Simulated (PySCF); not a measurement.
**Geometry relaxation, with input and output: C$_{4}$H$_{2}$F$_{2}$N$_{2}$**

System: C$_{4}$H$_{2}$F$_{2}$N$_{2}$, SMILES Fc1ccc(F)nn1.
Method: PBE0/pcSseg-1 tight geometry optimisation and Hessian, gas phase (PySCF 2.14.0).

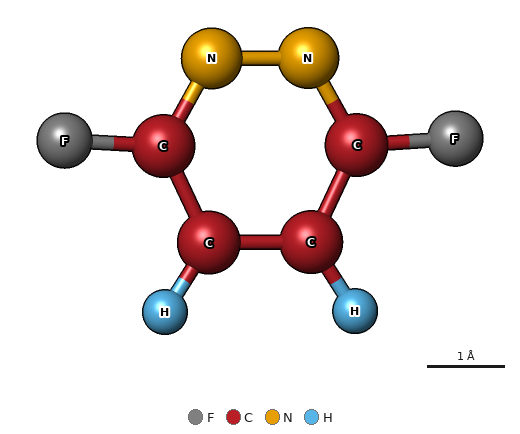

*The starting structure (ball-and-stick view, seen at a tilt).*

## Input file
```
{"job": {"xc": "PBE0", "basis": "pcSseg-1", "grid": 2, "temperatures": [100, 500], "kind": "geom"}, "charge": 0, "multiplicity": 1}
F      2.631664    -0.498231    -0.055965
C      1.304418    -0.427488    -0.061869
C      0.685362     0.813271     0.137126
C     -0.690069     0.806854     0.115848
C     -1.290951    -0.439588    -0.102350
F     -2.617035    -0.522895    -0.138390
N     -0.633695    -1.560011    -0.278155
N      0.663589    -1.554072    -0.257772
H      1.268568     1.706382     0.295561
H     -1.286320     1.694396     0.255856
```

The first line tells a small driver script what to run in PySCF; the rest is the geometry in Å.

Run on 1 CPU thread, shared host.

Launch command:
```bash
OMP_NUM_THREADS=1 python <driver script> task.json out
```

## Output
```
step   0  E = -12578.0144011 eV  max force = 1.43459
step   1  E = -12578.0391961 eV  max force = 0.15126
step   2  E = -12578.0397480 eV  max force = 0.01198
step   3  E = -12578.0397675 eV  max force = 0.00285
step   4  E = -12578.0397680 eV  max force = 0.00026
step   5  E = -12578.0397680 eV  max force = 0.00026
step   6  E = -12578.0397680 eV  max force = 0.00015
harmonic wavenumbers (cm-1): 150.1 359.3 371.1 464.9 490.2 504.6 560.5 645.4 776.7 789.1 868.1 896.5 990.2 1055.9 1118.8 1282.2 1282.7 1346.8 1411.5 1508.9 1640.7 1669.8 3227.6 3240.3
```

## Trajectory as extended XYZ (Å, eV, eV/Å), 7 frames, from step=0 to step=6
```
10
Properties=species:S:1:pos:R:3:forces:R:3 step=0 energy=-12578.01440
F     2.6317   -0.4982   -0.0560   -0.2599  -0.0036  -0.0024
C     1.3044   -0.4275   -0.0619   -0.0926   0.2107   0.0384
C     0.6854    0.8133    0.1371   -0.0357  -0.5111  -0.0874
C    -0.6901    0.8069    0.1158    0.0422  -0.5117  -0.0882
C    -1.2910   -0.4396   -0.1023    0.0898   0.2099   0.0379
F    -2.6170   -0.5229   -0.1384    0.2619  -0.0005   0.0078
N    -0.6337   -1.5600   -0.2782   -1.4346   0.0540  -0.0150
N     0.6636   -1.5541   -0.2578    1.4321   0.0703   0.0291
H     1.2686    1.7064    0.2956    0.1445   0.2413   0.0419
H    -1.2863    1.6944    0.2559   -0.1477   0.2407   0.0379
10
Properties=species:S:1:pos:R:3:forces:R:3 step=1 energy=-12578.03920
F     2.6230   -0.4910   -0.0516    0.0601   0.0293   0.0051
C     1.3001   -0.4287   -0.0616    0.0546   0.0218   0.0026
C     0.6834    0.8086    0.1361   -0.0225   0.0427   0.0070
C    -0.6881    0.8022    0.1145    0.0220   0.0431   0.0079
C    -1.2866   -0.4409   -0.1022   -0.0546   0.0219   0.0017
F    -2.6085   -0.5156   -0.1334   -0.0605   0.0282   0.0031
N    -0.6496   -1.5637   -0.2815    0.1513  -0.0640  -0.0071
N     0.6796   -1.5574   -0.2607   -0.1506  -0.0654  -0.0116
H     1.2720    1.7086    0.2953   -0.0200  -0.0287  -0.0048
H    -1.2897    1.6966    0.2550    0.0203  -0.0288  -0.0039
10
Properties=species:S:1:pos:R:3:forces:R:3 step=2 energy=-12578.03975
F     2.6259   -0.4873   -0.0519   -0.0021  -0.0097  -0.0019
C     1.3021   -0.4289   -0.0618   -0.0120   0.0053   0.0011
C     0.6833    0.8074    0.1359    0.0023   0.0086   0.0014
C    -0.6879    0.8010    0.1143   -0.0025   0.0086   0.0014
C    -1.2886   -0.4411   -0.1024    0.0118   0.0052   0.0016
F    -2.6115   -0.5119   -0.1338    0.0022  -0.0097  -0.0016
N    -0.6486   -1.5647   -0.2809    0.0021  -0.0002   0.0000
N     0.6786   -1.5585   -0.2601   -0.0020  -0.0001  -0.0002
H     1.2703    1.7073    0.2953   -0.0033  -0.0040  -0.0009
H    -1.2881    1.6954    0.2552    0.0033  -0.0040  -0.0007
10
Properties=species:S:1:pos:R:3:forces:R:3 step=3 energy=-12578.03977
F     2.6256   -0.4885   -0.0521   -0.0020   0.0014   0.0001
C     1.3017   -0.4287   -0.0617    0.0018  -0.0028  -0.0005
C     0.6833    0.8079    0.1360    0.0003  -0.0017  -0.0003
C    -0.6880    0.8014    0.1145   -0.0003  -0.0017  -0.0003
C    -1.2883   -0.4408   -0.1023   -0.0017  -0.0029  -0.0005
F    -2.6111   -0.5130   -0.1340    0.0019   0.0013   0.0005
N    -0.6485   -1.5646   -0.2808   -0.0007   0.0020   0.0004
N     0.6784   -1.5584   -0.2601    0.0007   0.0021   0.0004
H     1.2703    1.7076    0.2954    0.0009   0.0012   0.0001
H    -1.2880    1.6957    0.2552   -0.0009   0.0011   0.0001
10
Properties=species:S:1:pos:R:3:forces:R:3 step=4 energy=-12578.03977
F     2.6255   -0.4884   -0.0521    0.0003   0.0000  -0.0001
C     1.3018   -0.4287   -0.0617   -0.0001   0.0002   0.0000
C     0.6833    0.8078    0.1360   -0.0001  -0.0001  -0.0001
C    -0.6880    0.8014    0.1144    0.0001  -0.0001   0.0000
C    -1.2883   -0.4409   -0.1023    0.0002   0.0001   0.0001
F    -2.6111   -0.5129   -0.1339   -0.0002  -0.0001   0.0001
N    -0.6485   -1.5646   -0.2809    0.0002  -0.0001   0.0001
N     0.6785   -1.5584   -0.2601   -0.0001   0.0000   0.0000
H     1.2703    1.7076    0.2954    0.0000   0.0001  -0.0001
H    -1.2881    1.6956    0.2552    0.0000   0.0000   0.0000
10
Properties=species:S:1:pos:R:3:forces:R:3 step=5 energy=-12578.03977
F     2.6255   -0.4884   -0.0521    0.0003   0.0000  -0.0001
C     1.3018   -0.4287   -0.0617   -0.0001   0.0002   0.0000
C     0.6833    0.8078    0.1360   -0.0001  -0.0001  -0.0001
C    -0.6880    0.8014    0.1144    0.0001  -0.0001   0.0000
C    -1.2883   -0.4409   -0.1023    0.0002   0.0001   0.0001
F    -2.6111   -0.5129   -0.1339   -0.0002  -0.0001   0.0001
N    -0.6485   -1.5646   -0.2809    0.0002  -0.0001   0.0001
N     0.6785   -1.5584   -0.2601   -0.0001   0.0000   0.0000
H     1.2703    1.7076    0.2954    0.0000   0.0001  -0.0001
H    -1.2881    1.6956    0.2552    0.0000   0.0000   0.0000
10
Properties=species:S:1:pos:R:3:forces:R:3 step=6 energy=-12578.03977
F     2.6255   -0.4884   -0.0521    0.0000   0.0001  -0.0001
C     1.3018   -0.4287   -0.0617    0.0000   0.0000   0.0000
C     0.6833    0.8078    0.1360    0.0000   0.0000  -0.0001
C    -0.6880    0.8014    0.1144    0.0000   0.0000   0.0000
C    -1.2883   -0.4409   -0.1023    0.0000   0.0000   0.0001
F    -2.6111   -0.5129   -0.1340    0.0000  -0.0001   0.0001
N    -0.6485   -1.5646   -0.2809    0.0000   0.0000   0.0001
N     0.6785   -1.5584   -0.2601    0.0000   0.0000   0.0000
H     1.2703    1.7076    0.2954    0.0000   0.0000  -0.0001
H    -1.2881    1.6956    0.2552    0.0000   0.0000   0.0000
```

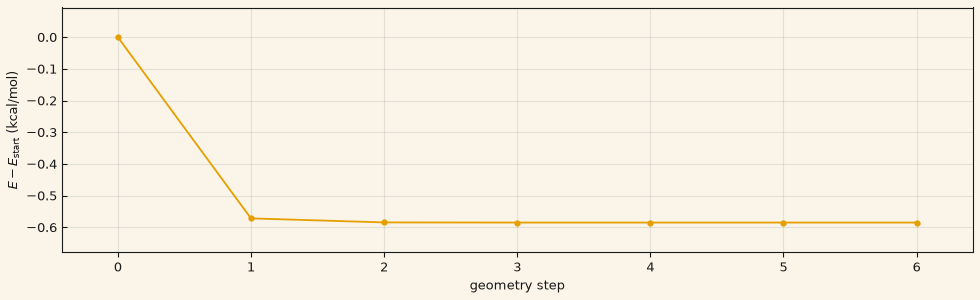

*Progress of the relaxation, step by step (steps are counted from 0).*

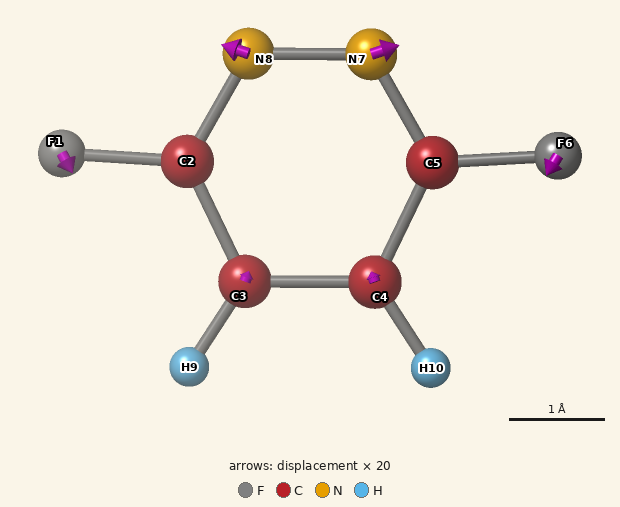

*The starting structure with the displacements as pink arrows, magnified 20 times (ball-and-stick view, seen at a tilt). The two geometries are laid on each other by the best rigid fit.*

After 6 geometry steps the energy has fallen by 0.58 kcal/mol. The largest force component goes from 1.4 to 0.00015 eV/Å. The largest moves after the best rigid fit, 0.016 Å, are those of N7 and N8. By element the largest moves are N 0.016 Å, F 0.012 Å, C 0.006 Å, H 0.002 Å. Distances before and after: N7–N8 1.297 → 1.327 Å, C3–H9 1.078 → 1.086 Å, C2–N8 1.311 → 1.305 Å, C2–C3 1.401 → 1.397 Å. (Atoms are counted from 1 in the order of the input.)

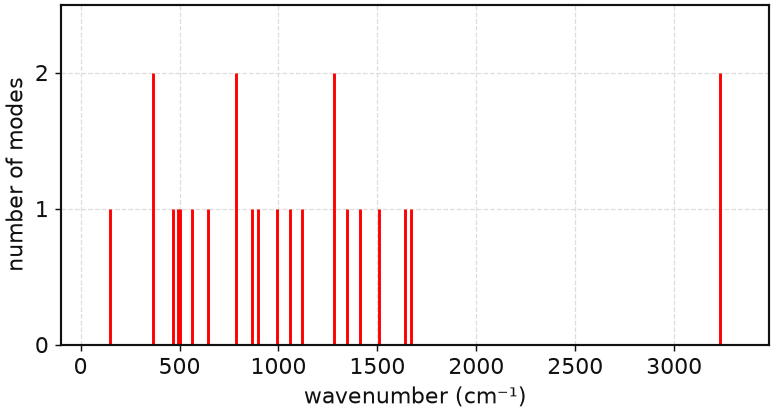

*Harmonic vibrational wavenumbers from the force constants; neighbouring modes closer than 14 cm⁻¹ are counted in one stick.*

24 modes from 150 to 3240 cm⁻¹, none imaginary.

## Results in brief

| quantity | value |
| --- | --- |
| outcome | converged |
| wavenumbers, lowest and highest | 150 and 3240 cm⁻¹ |
| wall time | 14 min |
| peak memory | 0.69 GiB |

Hardware used: one thread of Intel Xeon at 2.8 GHz. The machine was shared with other jobs.
